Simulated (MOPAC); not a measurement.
# CH4ClNO2Sn (SMILES [NH2][Sn]1([Cl])[O]C[O]1) at 4 levels

We compute a comparison of 4 runs (PM3, PM6, PM6-D3H4, PM7) of CH4ClNO2Sn. 

Program for the calculation: MOPAC 23.2.5.

4 further runs of the same task are left out: 2 that didn't finish, 2 set aside as unsound or not needed.

### Step 1. The system as given

CH4ClNO2Sn: 10 atoms, total charge 0, spin state singlet. SMILES: `[NH2][Sn]1([Cl])[O]C[O]1`. The shape comes from a force field and isn't a relaxed structure. This is one conformer, not always the lowest.

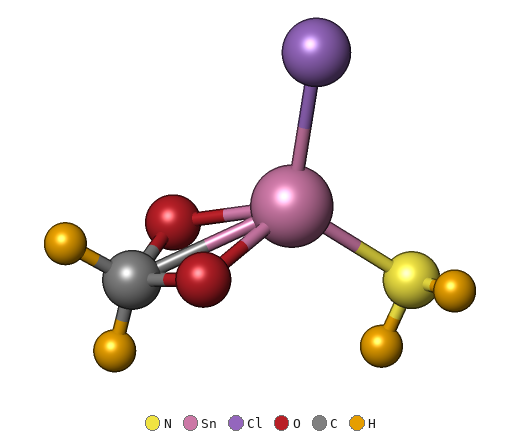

The structure, seen from a chosen angle (nitrogen yellow, tin pink, chlorine purple, oxygen red, carbon grey, hydrogen amber).

### Step 2. Energy and forces at PM3 (run 1)

job.mop

```
DISP BONDS GRADIENTS 1SCF PM3 AUX(PRECISION=6) T=10M THREADS=1
CH4ClNO2Sn gradient

N      0.989000 +1    -1.985900 +1    -0.666400 +1
Sn     0.818600 +1    -0.123000 +1     0.277300 +1
Cl     2.573300 +1     0.550400 +1     1.647800 +1
O     -0.889200 +1     0.311700 +1     0.944200 +1
C     -1.161400 +1     1.282500 +1    -0.063400 +1
O      0.027000 +1     1.307500 +1    -0.813400 +1
H      0.985700 +1    -2.668200 +1     0.072900 +1
H      0.080900 +1    -2.047500 +1    -1.203300 +1
H     -2.026400 +1     1.037400 +1    -0.643100 +1
H     -1.314500 +1     2.284000 +1     0.450400 +1
```

The run is started by

```
mopac job.mop
```

job.out:

```text
MOPAC v23.2.5
PM3 CALCULATION RESULTS
[...]
           Empirical Formula: C H4 N O2 Sn Cl  =    10 atoms
      MOLECULAR POINT GROUP   :   C1
[...]
     SCF FIELD WAS ACHIEVED
[...]
                              SUM =        -79.54000 KCAL/MOL = FINAL HEAT OF FORMATION
          TOTAL ENERGY            =      -1328.25482 EV
          ELECTRONIC ENERGY       =      -4159.96010 EV
          CORE-CORE REPULSION     =       2831.70528 EV
          COSMO AREA              =        142.20 SQUARE ANGSTROMS
          COSMO VOLUME            =        134.23 CUBIC ANGSTROMS
          GRADIENT NORM           =        154.16245          =       48.75045 PER ATOM
          IONIZATION POTENTIAL    =         10.532406 EV
          HOMO LUMO ENERGIES (EV) =        -10.532 -2.458
          NO. OF FILLED LEVELS    =         18
          MOLECULAR WEIGHT        =        216.1911         POINT GROUP:  C1
[...]
              NET ATOMIC CHARGES AND DIPOLE CONTRIBUTIONS
  ATOM NO.   TYPE          CHARGE      No. of ELECS.   s-Pop       p-Pop
    1          N          -0.294528        5.2945     1.54995     3.74457
    2         Sn           1.451408        2.5486     1.09057     1.45803
    3         Cl          -0.409745        7.4097     1.97631     5.43343
    4          O          -0.640945        6.6409     1.84213     4.79881
    5          C           0.276909        3.7231     1.13403     2.58906
    6          O          -0.597862        6.5979     1.85029     4.74757
    7          H           0.065266        0.9347     0.93473
    8          H           0.073217        0.9268     0.92678
    9          H           0.039179        0.9608     0.96082
   10          H           0.037101        0.9629     0.96290
 DIPOLE           X         Y         Z       TOTAL
 POINT-CHG.     0.080    -3.094    -1.464     3.424
 HYBRID        -1.465    -0.019     0.566     1.570
 SUM           -1.384    -3.113    -0.897     3.523
[...]
 * JOB ENDED NORMALLY *
[...]
```

It took 0.04 s on 1 thread of Arm Neoverse N1, shared host.

### Step 3. Energy and gradient at PM6 (run 2)

calc.mop

```
PM6 1SCF BONDS GRADIENTS DISP AUX(PRECISION=6) THREADS=1
CH4ClNO2Sn, PM6

N      0.989000 1    -1.985900 1    -0.666400 1
Sn     0.818600 1    -0.123000 1     0.277300 1
Cl     2.573300 1     0.550400 1     1.647800 1
O     -0.889200 1     0.311700 1     0.944200 1
C     -1.161400 1     1.282500 1    -0.063400 1
O      0.027000 1     1.307500 1    -0.813400 1
H      0.985700 1    -2.668200 1     0.072900 1
H      0.080900 1    -2.047500 1    -1.203300 1
H     -2.026400 1     1.037400 1    -0.643100 1
H     -1.314500 1     2.284000 1     0.450400 1
```

The run is started by

```
mopac calc.mop
```

calc.out:

```text
MOPAC v23.2.5
PM6 CALCULATION RESULTS
[...]
           Empirical Formula: C H4 N O2 Sn Cl  =    10 atoms
      MOLECULAR POINT GROUP   :   C1
[...]
     SCF FIELD WAS ACHIEVED
[...]
                              SUM =        -67.81240 KCAL/MOL = FINAL HEAT OF FORMATION
          TOTAL ENERGY            =      -1267.48623 EV
          ELECTRONIC ENERGY       =      -4023.41614 EV
          CORE-CORE REPULSION     =       2755.92991 EV
          COSMO AREA              =        142.20 SQUARE ANGSTROMS
          COSMO VOLUME            =        134.23 CUBIC ANGSTROMS
          GRADIENT NORM           =        150.55866          =       47.61083 PER ATOM
          IONIZATION POTENTIAL    =         10.385450 EV
          HOMO LUMO ENERGIES (EV) =        -10.385 -1.675
          NO. OF FILLED LEVELS    =         18
          MOLECULAR WEIGHT        =        216.1911         POINT GROUP:  C1
[...]
              NET ATOMIC CHARGES AND DIPOLE CONTRIBUTIONS
  ATOM NO.   TYPE          CHARGE      No. of ELECS.   s-Pop       p-Pop       d-Pop
    1          N          -0.748598        5.7486     1.68639     4.06221
    2         Sn           1.704178        2.2958     0.99772     1.29810
    3         Cl          -0.415497        7.4155     1.99716     5.41646     0.00187
    4          O          -0.776062        6.7761     1.83481     4.94125
    5          C           0.274997        3.7250     1.08693     2.63807
    6          O          -0.741427        6.7414     1.85130     4.89013
    7          H           0.223071        0.7769     0.77693
    8          H           0.235693        0.7643     0.76431
    9          H           0.116101        0.8839     0.88390
   10          H           0.127544        0.8725     0.87246
 DIPOLE           X         Y         Z       TOTAL
 POINT-CHG.    -1.094    -2.288    -0.696     2.630
 HYBRID        -0.450    -0.166     0.709     0.857
 SUM           -1.545    -2.454     0.013     2.900
[...]
 * JOB ENDED NORMALLY *
[...]
```

Wall time 0.05 s (1 thread of Arm Neoverse N1, shared host).

### Step 4. Energy and forces at PM6-D3H4 (run 3)

input.mop

```
PM6-D3H4 1SCF BONDS GRADIENTS DISP THREADS=1 AUX(PRECISION=6)
CH4ClNO2Sn charge 0

N      0.989000 1    -1.985900 1    -0.666400 1
Sn     0.818600 1    -0.123000 1     0.277300 1
Cl     2.573300 1     0.550400 1     1.647800 1
O     -0.889200 1     0.311700 1     0.944200 1
C     -1.161400 1     1.282500 1    -0.063400 1
O      0.027000 1     1.307500 1    -0.813400 1
H      0.985700 1    -2.668200 1     0.072900 1
H      0.080900 1    -2.047500 1    -1.203300 1
H     -2.026400 1     1.037400 1    -0.643100 1
H     -1.314500 1     2.284000 1     0.450400 1
```

The run is started by

```
mopac input.mop
```

input.out:

```text
MOPAC v23.2.5
PM6-D3H4 CALCULATION RESULTS
[...]
           Empirical Formula: C H4 N O2 Sn Cl  =    10 atoms
      MOLECULAR POINT GROUP   :   C1
[...]
     SCF FIELD WAS ACHIEVED
[...]
                              SUM =        -64.43175 KCAL/MOL = FINAL HEAT OF FORMATION
          TOTAL ENERGY            =      -1267.48623 EV
          ELECTRONIC ENERGY       =      -4023.41614 EV
          CORE-CORE REPULSION     =       2755.92991 EV
          COSMO AREA              =        142.20 SQUARE ANGSTROMS
          COSMO VOLUME            =        134.23 CUBIC ANGSTROMS
          GRADIENT NORM           =        150.59745          =       47.62309 PER ATOM
          IONIZATION POTENTIAL    =         10.385450 EV
          HOMO LUMO ENERGIES (EV) =        -10.385 -1.675
          NO. OF FILLED LEVELS    =         18
          MOLECULAR WEIGHT        =        216.1911         POINT GROUP:  C1
[...]
              NET ATOMIC CHARGES AND DIPOLE CONTRIBUTIONS
  ATOM NO.   TYPE          CHARGE      No. of ELECS.   s-Pop       p-Pop       d-Pop
    1          N          -0.748598        5.7486     1.68639     4.06221
    2         Sn           1.704178        2.2958     0.99772     1.29810
    3         Cl          -0.415497        7.4155     1.99716     5.41646     0.00187
    4          O          -0.776062        6.7761     1.83481     4.94125
    5          C           0.274997        3.7250     1.08693     2.63807
    6          O          -0.741427        6.7414     1.85130     4.89013
    7          H           0.223071        0.7769     0.77693
    8          H           0.235693        0.7643     0.76431
    9          H           0.116101        0.8839     0.88390
   10          H           0.127544        0.8725     0.87246
 DIPOLE           X         Y         Z       TOTAL
 POINT-CHG.    -1.094    -2.288    -0.696     2.630
 HYBRID        -0.450    -0.166     0.709     0.857
 SUM           -1.545    -2.454     0.013     2.900
[...]
 * JOB ENDED NORMALLY *
[...]
```

Run time: 0.04 s. Hardware: 1 thread of Arm Neoverse N1, shared host.

### Step 5. Energy and forces at PM7 (run 4)

job.mop

```
PM7 1SCF DISP GRADIENTS BONDS AUX(PRECISION=9) THREADS=1
CH4ClNO2Sn, PM7

N 0.989000 1 -1.985900 1 -0.666400 1
Sn 0.818600 1 -0.123000 1 0.277300 1
Cl 2.573300 1 0.550400 1 1.647800 1
O -0.889200 1 0.311700 1 0.944200 1
C -1.161400 1 1.282500 1 -0.063400 1
O 0.027000 1 1.307500 1 -0.813400 1
H 0.985700 1 -2.668200 1 0.072900 1
H 0.080900 1 -2.047500 1 -1.203300 1
H -2.026400 1 1.037400 1 -0.643100 1
H -1.314500 1 2.284000 1 0.450400 1
```

The run is started by

```
mopac job.mop
```

job.out:

```text
MOPAC v23.2.5
PM7 CALCULATION RESULTS
[...]
           Empirical Formula: C H4 N O2 Sn Cl  =    10 atoms
      MOLECULAR POINT GROUP   :   C1
[...]
     SCF FIELD WAS ACHIEVED
[...]
                              SUM =        -74.31446 KCAL/MOL = FINAL HEAT OF FORMATION
          TOTAL ENERGY            =      -1309.83636 EV
          ELECTRONIC ENERGY       =      -4072.48233 EV
          CORE-CORE REPULSION     =       2762.64597 EV
          COSMO AREA              =        142.20 SQUARE ANGSTROMS
          COSMO VOLUME            =        134.23 CUBIC ANGSTROMS
          GRADIENT NORM           =        101.67527          =       32.15254 PER ATOM
          IONIZATION POTENTIAL    =          9.975056 EV
          HOMO LUMO ENERGIES (EV) =         -9.975 -0.888
          NO. OF FILLED LEVELS    =         18
          MOLECULAR WEIGHT        =        216.1911         POINT GROUP:  C1
[...]
              NET ATOMIC CHARGES AND DIPOLE CONTRIBUTIONS
  ATOM NO.   TYPE          CHARGE      No. of ELECS.   s-Pop       p-Pop       d-Pop
    1          N          -0.718282        5.7183     1.69580     4.02248
    2         Sn           1.448020        2.5520     0.70730     1.84468
    3         Cl          -0.305074        7.3051     1.98864     5.31454     0.00189
    4          O          -0.765881        6.7659     1.82929     4.93659
    5          C           0.333189        3.6668     1.08705     2.57977
    6          O          -0.722828        6.7228     1.85143     4.87140
    7          H           0.251303        0.7487     0.74870
    8          H           0.262097        0.7379     0.73790
    9          H           0.104244        0.8958     0.89576
   10          H           0.113213        0.8868     0.88679
 DIPOLE           X         Y         Z       TOTAL
 POINT-CHG.    -0.608    -2.481    -0.442     2.592
 HYBRID        -0.855     0.055     0.427     0.957
 SUM           -1.464    -2.426    -0.015     2.834
[...]
 * JOB ENDED NORMALLY *
[...]
```

It took 0.63 s on 1 thread of Arm Neoverse N1, shared host.

### Step 6. All runs side by side

| run | level | heat of formation (kcal/mol) | dipole moment (D) | HOMO energy (eV) | LUMO energy (eV) | wall time |
| --- | --- | --- | --- | --- | --- | --- |
| 1 | PM3 | -79.54 | 3.52 | -10.53 | -2.46 | 0.04 s |
| 2 | PM6 | -67.81 | 2.90 | -10.38 | -1.68 | 0.05 s |
| 3 | PM6-D3H4 | -64.43 | 2.90 | -10.38 | -1.68 | 0.04 s |
| 4 | PM7 | -74.31 | 2.83 | -9.97 | -0.89 | 0.63 s |

### Step 7. What came out

| quantity | value |
| --- | --- |
| run 4: total energy | -48.13560 Eh |
| run 4: dipole moment | 2.83 D |
| run 4: HOMO energy | -9.97 eV |
| run 4: LUMO energy | -0.89 eV |
| run 4: HOMO–LUMO gap | 9.09 eV |
| run 4: dispersion energy | -4.11 kJ/mol |
| run 4: heat of formation at this unrelaxed shape | -74.3 kcal/mol |
| run 4: largest force on an atom | 2.541 eV/Å |

**Reading.** The dipole moment (its size) runs from 2.83 D (PM7) to 3.52 D (PM3). The HOMO–LUMO gap runs from 8.07 eV (PM3) to 9.09 eV (PM7). Force-field and semi-empirical energies have zeros of their own, so their totals don't compare. All runs together took 0.76 s, the longest 0.63 s.
